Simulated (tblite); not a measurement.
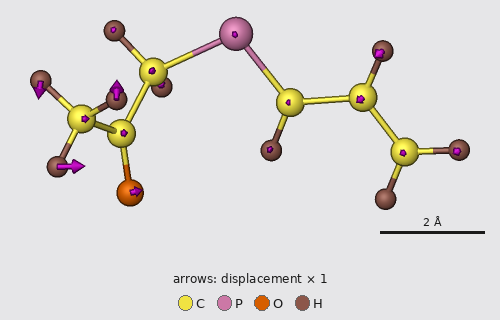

A relaxation of C6H9OP. The starting structure is drawn; purple arrows show the displacements, at their true length. The two geometries are superimposed by the best rigid fit.

Style: ball-and-stick. Shown at a tilt.

These are results of GFN2-xTB geometry optimisation, gas phase in tblite 0.8.0, not measurements. 

**Atoms of which element are displaced furthest, and by how much?**

Hydrogen: up to 0.58 Å, against 0.26 Å for oxygen.

**What happened in the run?**

The largest move after the best rigid fit is that of an H atom, 0.58 Å. By element the largest moves are H 0.58 Å, O 0.26 Å, C 0.18 Å, P 0.11 Å. Near-neighbour distances that change, for instance: C–P 1.720 → 1.687 Å, C–O 1.229 → 1.207 Å, C–C 1.452 → 1.430 Å, C–H 1.104 → 1.084 Å. Bond angles that change, for instance: P–C–C 119.1° → 107.0°, H–C–H 104.9° → 110.3°, C–C–C 118.7° → 123.4°. Over 91 geometry steps the energy falls by 0.211 eV.
